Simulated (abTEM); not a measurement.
# High-resolution microscope picture of Ca₃SnO along [001]

Ca₃SnO, cubic, space group Pm3̄m (No. 221); a = 4.852 Å. Simulated picture (abTEM, multislice) for a parallel beam of 100 keV electrons through 19 Å of crystal, with a spherical aberration of −15 µm and a 35 mrad aperture. Underfocus counts as positive. On the right, the intensity at the marked columns in five pictures at separate settings of the focus.

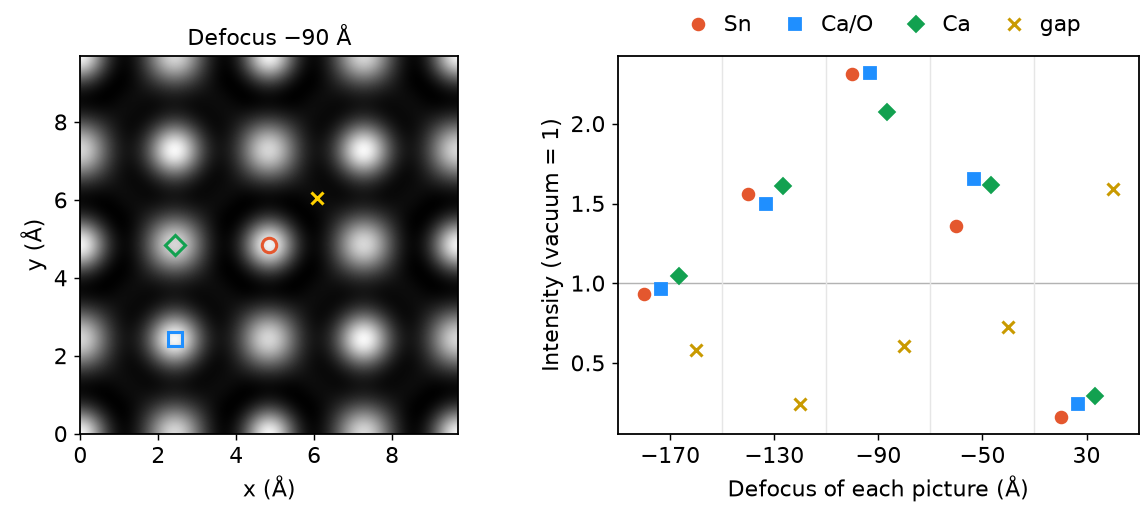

The Sn column is dark at a defocus of 30 Å (0.16 of the vacuum level) and bright at −90 Å (2.31). So a spot's brightness alone doesn't tell whether an atom sits there. In the picture shown, the darkest of these places is the gap between the columns (0.61) and the brightest the Ca/O column (2.32).

The run (abTEM, HRTEM image, Ca3SnO) took 5.6 s on 1 thread of Intel Xeon at 2.60GHz (Ice Lake), shared host.
